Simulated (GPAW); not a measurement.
## CN in line between two Ga chains: current against bias, fitted and tested on a withheld row

System: CN in line between two Ga chains, 12 Ga, 1 C and 1 N in the cell. Cell as run: a = 9.000, b = 9.000, c = 32.903 Å, angles 90.0, 90.0, 90.0°, 14 atoms. From the study “Geometry or basis: what sets the conductance of CN in line between two Ga chains”.

Method: GPAW LCAO, PAW setups; relaxation of the junction within the symmetry of its start, lead ends held; GPAW LCAO, PAW setups; Landauer transmission from Green's functions with principal layers (ASE), zero bias (GPAW 26.7.0). Settings shared by all rows: DZP basis, PBE, grid spacing 0.18 Å, smearing width 0.1 eV, energies (-2, 2, 0.025) eV, broadening 0.0001 eV, 1×1×3 SCF mesh, 15 k-points along the leads, period 7.65 Å, temperature 300 K. The leads kept an estimated spacing and the cell its length, so the junction may be under some tension or compression. The geometry comes from the orbital basis, which tends to overbind, and kept the symmetry of the start, so a structure of lower symmetry may lie lower. The run had no spin polarisation, so a magnetic state, which chains and small molecules with open shells often have, wasn't tested. The currents use the zero-bias T(E) throughout, which holds only while the bias is small against the distance to the nearest feature.

Current through one cell, from the zero-bias transmission. not self-consistent under bias; the bias window is split evenly.

The table, with one value held back:

```csv
bias (V),current (μA)
0.1,14.8
0.2,29.5
0.5,67.4
1,100.7
1.5,?
2,162.1
```

Q: What current should the row at bias = 1.5 V hold? Fit a suitable law to the other rows.

**Law.** With a transmission fixed at zero bias and a window split evenly, the current is odd in the bias: the first term is the conductance and the next ones follow the change of the transmission across the window. In symbols, I = c1 V + c3 V³ + c5 V⁵, with current in μA.

**Fit.** Least squares on 5 rows gives c1 = 148.992, c3 = -58.742 and c5 = 10.439.

```csv
bias (V),computed,fit,computed − fit
0.1,14.8,14.84,-0.04
0.2,29.5,29.33,0.17
0.5,67.4,67.48,-0.08
1,100.7,100.69,0.01
2,162.1,162.10,0.00
```

In this fit the linear term is a conductance of 1.92 G₀ (G₀ = 77.48 μS).

**Prediction.** At bias = 1.5 V the law predicts 104.50 μA. The computed value is 131.3 μA, 26.80 above the prediction (25.6 % of it). The row lies between fitted rows, so this is an interpolation. The miss is 310 times the rms residual of the fit, 0.09.

So the prediction fails: the law follows the fitted rows but not this one.

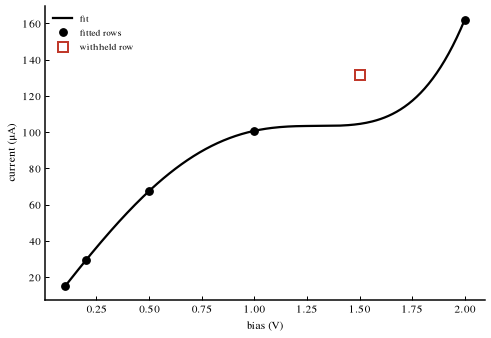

The rows, the fitted law and the withheld row.

The run (GPAW, transmission, PBE, LCAO, Ga12CN, 14 atoms, k-mesh 1×1×3, basis dzp, transverse mesh 1×1) took 2.3 min on 1 thread of Arm Neoverse V1, shared host.

[Logs are printed without paths, hosts, clocks, repeated set-up lines and the standing remarks that a program may print on its own settings, such as how far it seeks lower states.]

[Hosts, paths, dates, database ids (printed as entryN), source tags and the programs' standing remarks are cut or masked in the printed files.]
